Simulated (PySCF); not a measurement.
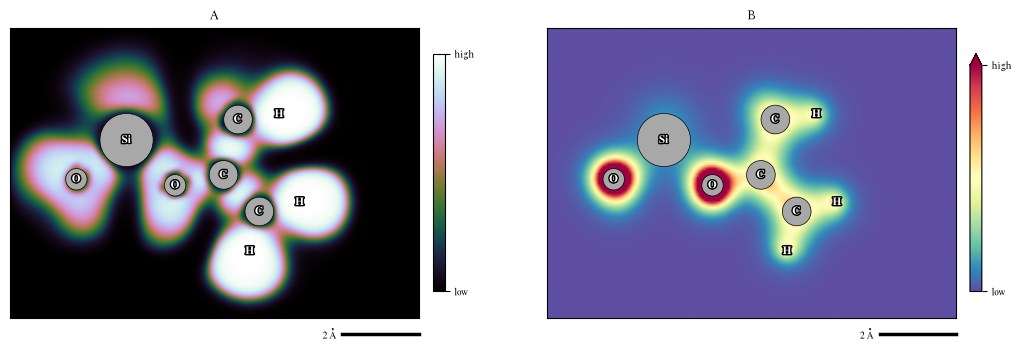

C₃H₇O₂Si (SMILES C=C(C)O[SiH-]O) (charge −1): 2 fields on the plane of atoms C1, C2 and C3, with unlabelled colour scales. Grey discs cover the atomic cores.

Geometry: GFN2-xTB.

All numbers below come from PBE0/pcSseg-1, SCF density, gas phase, non-relativistic (PySCF).

**Match the panels to the quantities (electron density and electron localisation function).**

Panel A: electron localisation function. Panel B: electron density. From the grid: C–O (1.30 Å): ρ is about 2.6 e/Å³ halfway; the ELF peaks at about 0.90 between the atoms (a polar covalent bond). C–C (1.34 Å): ρ at the midpoint is about 2.3 e/Å³; the ELF peaks at about 0.95 between the atoms: a short, multiple covalent bond.

Run time: the PBE0/pcSseg-1 NMR shielding run behind this (13 atoms in its input) took 35 s on one thread of Arm Neoverse N1, with a peak memory of 0.71 GiB. The host was shared with other jobs, which can slow a run.
